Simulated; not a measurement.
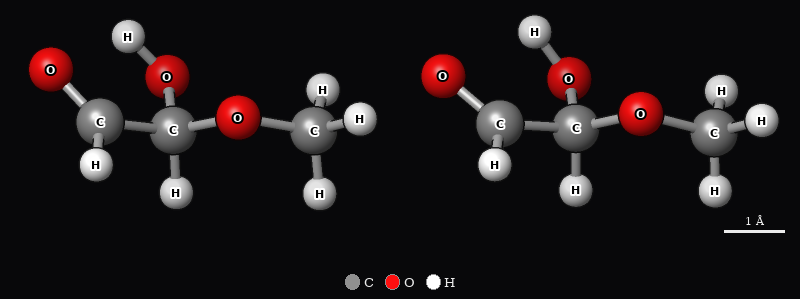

Two geometries of C3H6O3 (coarse preliminary run), drawn at one scale. One is the start of a relaxation, the other its converged end. The picture is a ball-and-stick view, seen from a free direction.

Computed with RKS PBE-D4/def2-SVP. (force threshold 0.03 eV/Å; at most 200 steps)

**Which of the two is the end point?**

The left one is the relaxed one. The start comes from a force field. An O atom moves most after the best rigid fit: 0.17 Å. By element the largest moves are O 0.17 Å, H 0.13 Å, C 0.09 Å. Near-neighbour distances that change, for instance: C–H 1.017 → 1.117 Å, C–H 1.059 → 1.112 Å, C–O 1.256 → 1.215 Å, C–H 1.093 → 1.125 Å. Bond angles that change, for instance: C–C–H 104.6° → 110.4°, H–C–H 113.8° → 108.3°, O–C–C 108.0° → 103.3°. The energy falls by 41.0 kJ/mol in 7 accepted moves (8 points after the start). The largest force component goes from 3.8 to 0.02 eV/Å. The line search rejected the trial step at point 3 of the run, counted from 0.

Cost: a run of the calculation behind this (12 atoms in its input) took 11 s of wall time on 4 threads of Arm Neoverse V2. The command was `dft run in.yaml --threads 4 --pin off --events-out ev --progress --plain --max-ram 10444MiB`. The host was shared, and the program was a development build.
